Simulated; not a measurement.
# Band structure of As

Two layers of As, with a = 3.614 Å in the plane. These bands were computed with PBE (a plane-wave cutoff of 420 eV and 6 × 6 × 1 k-points). Dots are the computed points. Zero is the top of the valence band.

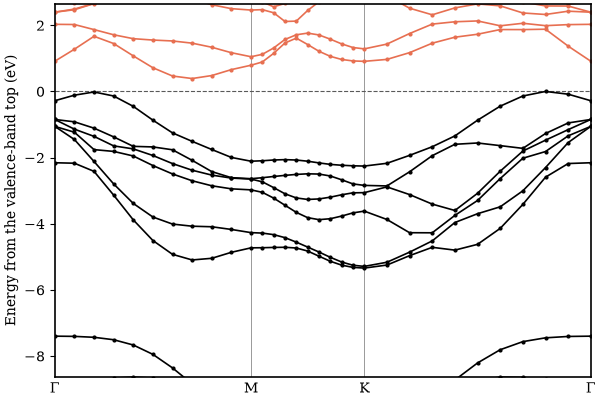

## Questions

1. Where on the path is the highest filled state?
2. Where is the bottom of the conduction band?
3. Is the gap on this path direct, and how large is it?

## Answers

1. Between Γ and K (about 20 % of the way from Γ).
2. Between M and Γ (about 30 % of the way from M).
3. Indirect, 0.39 eV; the smallest vertical gap is 1.19 eV.

PBE as a rule gives too small a gap, so the measured one is probably larger. Spin–orbit coupling isn't included.

Run time: 7.6 s on 4 threads of Arm Neoverse V1, shared host (SCF and bands, PBE, As, 4 atoms, k-mesh 6×6×1, cutoff 420 eV).
